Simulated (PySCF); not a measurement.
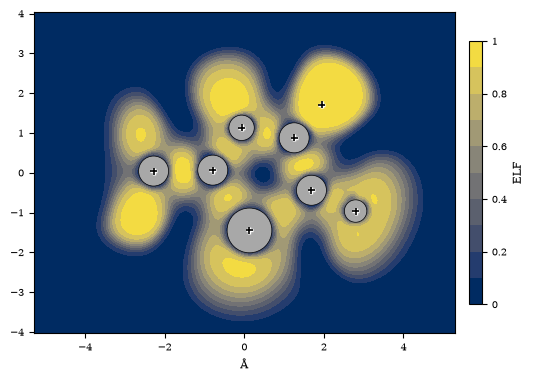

The electron localisation function on a plane through atoms (crosses mark nuclei in the plane; grey discs cover the cores).

Level of theory: PySCF, PBE0/pcSseg-1, SCF density, gas phase, non-relativistic.

Candidates:
A. C2H8O3SSi (SMILES CCO[Si](O)(O)S)
B. C5H6NO2S (SMILES COCc1ncc([O-])s1) (charge −1)
C. C4H12N2OSi2

Which system is this?

Answer. Candidate B: C5H6NO2S on the plane of atoms N5, C6 and C7, which holds C, N, O, S and H. C–O (1.23 Å): the ELF peaks at about 0.85 between the atoms; a short, multiple covalent bond. C–N (1.29 Å): the ELF peaks at about 0.90 between the atoms, as expected for a covalent bond.

Run times: 3 timed runs behind this (PBE0/pcSseg-1 NMR shielding; inputs of 15 to 21 atoms) took 52 s to 1.8 min of wall time each, on one thread of Arm Neoverse N1. The hosts were shared with other jobs.
